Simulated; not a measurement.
Two G0W0 runs on GeH5CBr3N2 (CH(NH2)2GeBr3).

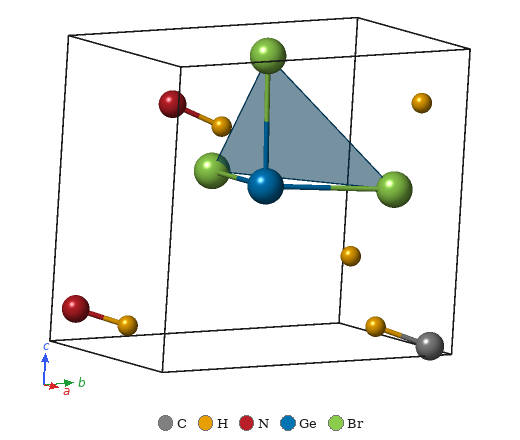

The structure (carbon grey, hydrogen orange, nitrogen red, germanium blue, bromine green). Bonds to atoms that aren't drawn are left out.

The structure was built from a prototype and need not be the compound's stable phase.

The cell holds 12 atoms: 1 C, 5 H, 2 N, 1 Ge and 3 Br. Its edges and angles: a = 5.963 Å, b = 5.862 Å, c = 5.961 Å, α = 89.1°, β = 80.5°, γ = 91.0°.

```xyz
12
Lattice="5.9418 -0.0552 0.4964 -0.0552 5.8620 0.0466 0.4964 0.0466 5.9400" Properties=species:S:1:pos:R:3 pbc="T T T"
C    -0.2027    5.4793    0.1966
H    -0.5480    4.5087    0.5535
N     5.6559    0.1458    5.5730
N     0.8717    0.1651    0.7658
H     4.3284    5.4689   -0.7624
H     1.2737    5.5455    1.5866
H     5.9334    1.0389    5.1511
H     1.7787    1.1070    6.4183
Ge    3.0497    3.0933    3.3761
Br    2.7340    2.9663   -0.0321
Br    3.2642   -0.2283    3.1691
Br    0.5203    3.0010    3.2073
```

The structure was relaxed with PBE-D3(BJ). The runs that relaxed it are not among those shown. PAW set soft_2, made with PBE.

The first (start PBE, 4×4×4 mesh, 856 empty bands, screening to 150 eV; 1 × NVIDIA H100 80GB HBM3 (shared by 6 runs) with 3 threads of AMD EPYC 7R13 (Zen 3), shared host) gave, on its mesh: starting gap 2.16 eV, G0W0 gap 3.57 eV, RPA ε∞ (mean) 3.81, 5.1 min.

**Question.** The second changes empty bands from 856 to 216 and screening cutoff (eV) from 150.0 to 60. What does it give?

It gave: starting gap 2.16 eV, G0W0 gap 3.38 eV, RPA ε∞ (mean) 3.84, 55 s. The G0W0 gap moves by −0.18 eV, +0.00 eV from the start and −0.18 eV from the correction. Σc changes by +0.48 eV at the valence top and +0.30 eV at the conduction bottom, and Σx − Vxc between them by +0.00 eV.

Limits: not at the basis limit; no spin-orbit coupling.

[Paths, hosts, dates, memory and timing lines, banners, echoed tables and standing remarks are left out of the program output.]

[Logs are printed without paths, hosts, clocks, repeated set-up lines and the standing remarks that a program may print on its own settings, such as how far it seeks lower states.]

[Runs of the session that timed out or met a known fault of the program may be left out.]

[Cells called generated may have been cut or substituted from an entry of the Crystallography Open Database or the Materials Project.]

[Hosts, paths, dates, database ids (printed as entryN), source tags and the programs' standing remarks are cut or masked in the printed files.]
